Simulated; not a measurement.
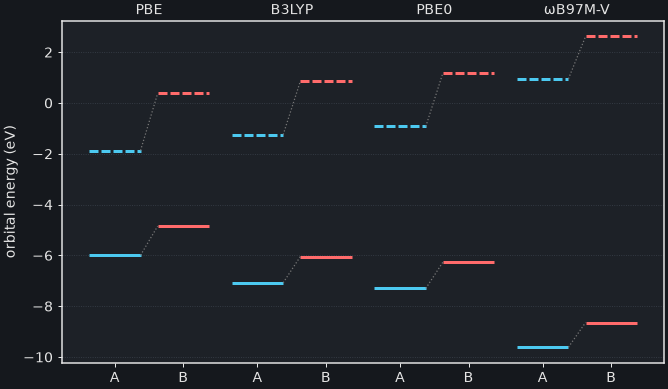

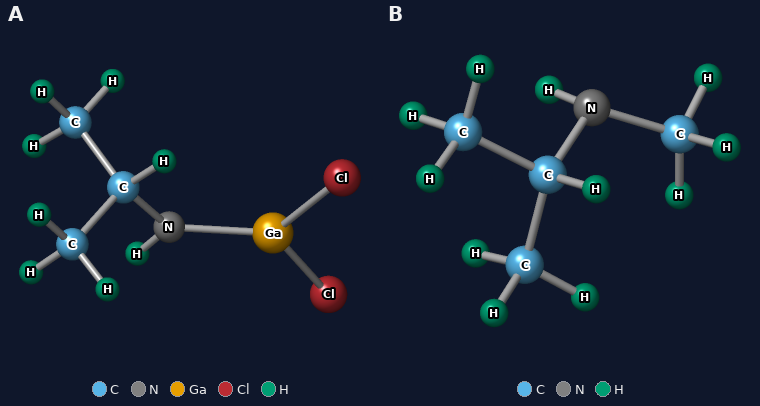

One change: A, C₃H₈Cl₂GaN (SMILES CC(C)[NH][Ga]([Cl])[Cl]), becomes B, C₄H₁₁N (SMILES CNC(C)C). GaCl₂ (bound through Ga) on N is replaced by CH₃. HOMO (solid) and LUMO (dashed) computed in def2-TZVPP at PBE0-D4/def2-TZVP geometries, both minima by their frequencies, gas phase. Empty levels above zero depend strongly on the basis.

What does the change do to HOMO and LUMO?

Answer. PBE: the HOMO rises by 1.15 eV, the LUMO rises by 2.25 eV, and the separation goes from 4.12 to 5.22 eV. B3LYP: the HOMO rises by 1.03 eV, the LUMO rises by 2.09 eV, and the separation goes from 5.83 to 6.89 eV. PBE0: the HOMO rises by 1.04 eV, the LUMO rises by 2.11 eV, and the separation goes from 6.37 to 7.45 eV. ωB97M-V: the HOMO rises by 0.97 eV, the LUMO rises by 1.67 eV, and the separation goes from 10.57 to 11.26 eV.

Do the functionals agree on the effect?

Answer. They agree on the direction for both levels; the HOMO shift lies between 0.97 and 1.15 eV and the LUMO shift between 1.67 and 2.25 eV, while the separations themselves differ by up to 6.4 eV between functionals.

Known limits of this run: one conformer of each flexible molecule.
